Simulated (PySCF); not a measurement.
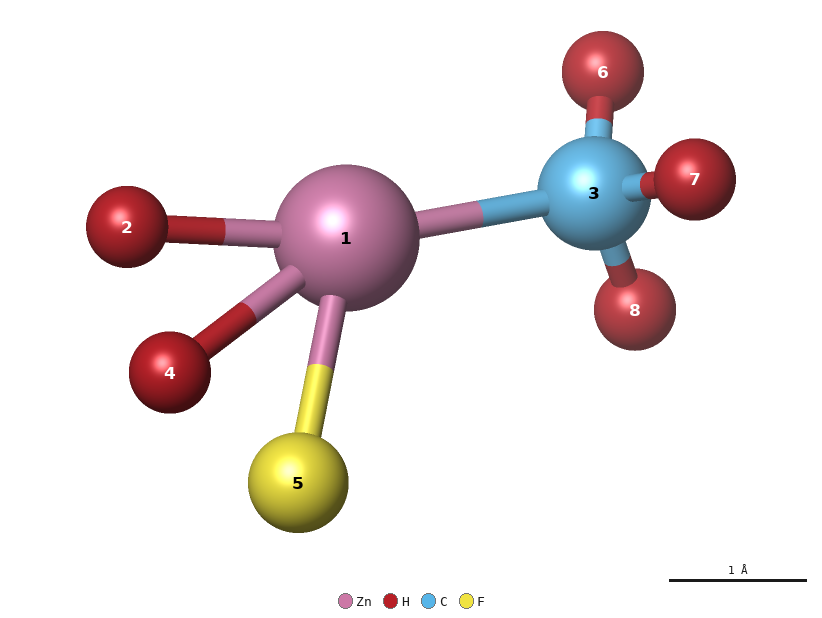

Figure made from data computed with PySCF.

Orthographic view with a scale bar. Geometry: start.

Give an XYZ file in the frame of the picture: x to the right, y up, z towards the viewer, origin at the mean of the atomic positions.

```xyz
8
CH5FZn
Zn  -0.64   0.16   0.15
H   -2.24   0.24   0.67
C    1.17   0.48  -0.62
H   -1.93  -0.83   1.03
F   -0.99  -1.63   1.06
H    1.24   1.37  -1.24
H    1.91   0.58   0.17
H    1.47  -0.37  -1.22
```

The PBE0-D4/def2-SVP run behind this (8 atoms in its input) took 5.5 min on 4 threads of Intel Xeon at 2.5 GHz. The host was shared, so the time is rough.
